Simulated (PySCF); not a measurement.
## V³⁺: atomic calculation

System: V³⁺, configuration 1s2 2s2 2p6 3s2 3p6 3d2, multiplicity 3.
Method: unrestricted r2SCAN, dyall-av2z, non-relativistic, point nucleus (PySCF).

### Input
```python
from pyscf import gto, scf, dft, mp, cc
import basis_set_exchange as bse
mol = gto.M(atom="V 0 0 0", charge=3, spin=2, symmetry="D2h",
            basis=gto.basis.parse(bse.get_basis("dyall-av2z", elements=["V"], fmt="nwchem")))
mf = dft.UKS(mol, xc="R2SCAN")
mf.irrep_nelec = {'Ag': (4, 3), 'B1g': (1, 0), 'B1u': (2, 2), 'B2u': (2, 2), 'B3u': (2, 2)}
mf.kernel()
```

The script is an equivalent of what the driver set up; the driver started from orbitals of its own, so the log can be shorter than this script's would be, and it computed the properties (radii, ⟨L²⟩, response) afterwards. It held the occupations shell by shell, which the script's counts by irreducible representation don't always enforce.

### Log (extracts)
```
damping factor = 0
level_shift factor = 0
DIIS = <class 'pyscf.scf.diis.CDIIS'>
diis_start_cycle = 1
diis_space = 10
diis_damp = 0
SCF conv_tol = 1e-09
SCF conv_tol_grad = None
number electrons alpha = 11  beta = 9
XC functionals = R2SCAN
    J. W. Furness, A. D. Kaplan, J. Ning, J. P. Perdew, and J. Sun.,  J. Phys. Chem. Lett. 11, 8208-8215 (2020)
    J. W. Furness, A. D. Kaplan, J. Ning, J. P. Perdew, and J. Sun.,  J. Phys. Chem. Lett. 11, 9248-9248 (2020)
    J. W. Furness, A. D. Kaplan, J. Ning, J. P. Perdew, and J. Sun.,  J. Phys. Chem. Lett. 11, 8208-8215 (2020)
    J. W. Furness, A. D. Kaplan, J. Ning, J. P. Perdew, and J. Sun.,  J. Phys. Chem. Lett. 11, 9248-9248 (2020)
cycle= 1 E= -941.985569455802  delta_E= -0.00731  |g|= 0.0164  |ddm|= 0.0462
cycle= 2 E= -941.985591504457  delta_E= -2.2e-05  |g|= 0.00883  |ddm|= 0.00811
cycle= 3 E= -941.985601976546  delta_E= -1.05e-05  |g|= 0.000971  |ddm|= 0.00317
cycle= 4 E= -941.98560207407  delta_E= -9.75e-08  |g|= 6.33e-05  |ddm|= 0.000242
cycle= 5 E= -941.985602074855  delta_E= -7.86e-10  |g|= 4.69e-06  |ddm|= 2.64e-05
converged SCF energy = -941.985602074855  <S^2> = 2.0006841  2S+1 = 3.000456
```

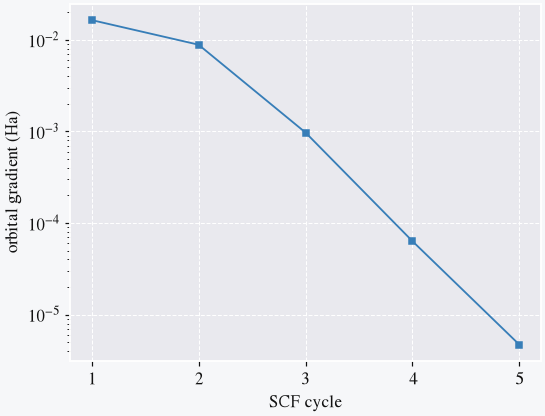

*Convergence: orbital gradient against the SCF cycle.*

The residual falls at every step. It goes from 0.016 to 4.7×10⁻⁶ in 5 steps.

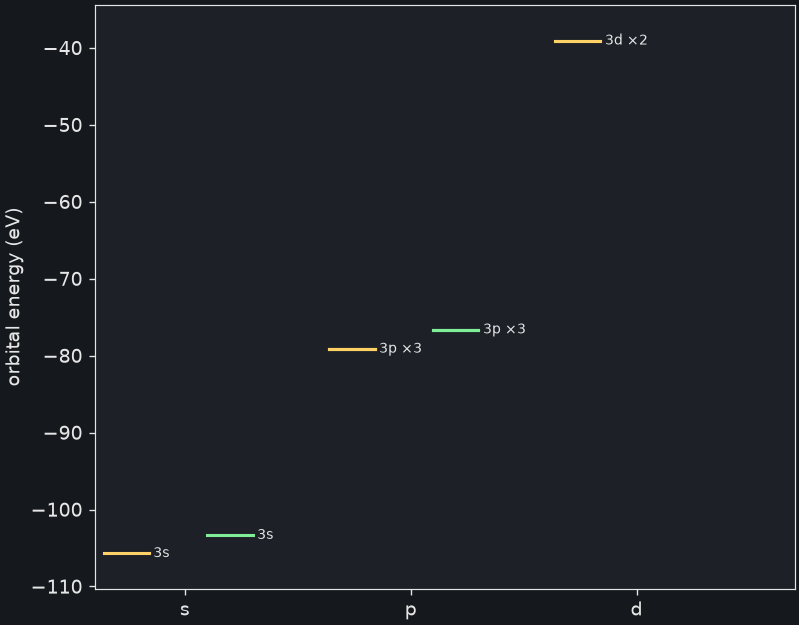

*Orbital energies of the mean field, from the top down to −105.7 eV, by angular momentum, α spin at the left of each column and β at the right; ×n counts the orbitals under one label.*

The highest filled orbital is 3d α at −39.1 eV, the lowest empty one d α at −36.7 eV.

### Key numbers

| quantity | value |
| --- | --- |
| outcome | converged |
| total energy | −941.985602 hartree |
| kinetic energy | 941.248654 hartree |
| ⟨S²⟩ | 2.001 |
| ⟨L²⟩ | 12.01 |
| SCF iterations | 5 |
| hardware | 1 CPU thread, shared host |
| CPU time | 5.9 s (integrals apart) |
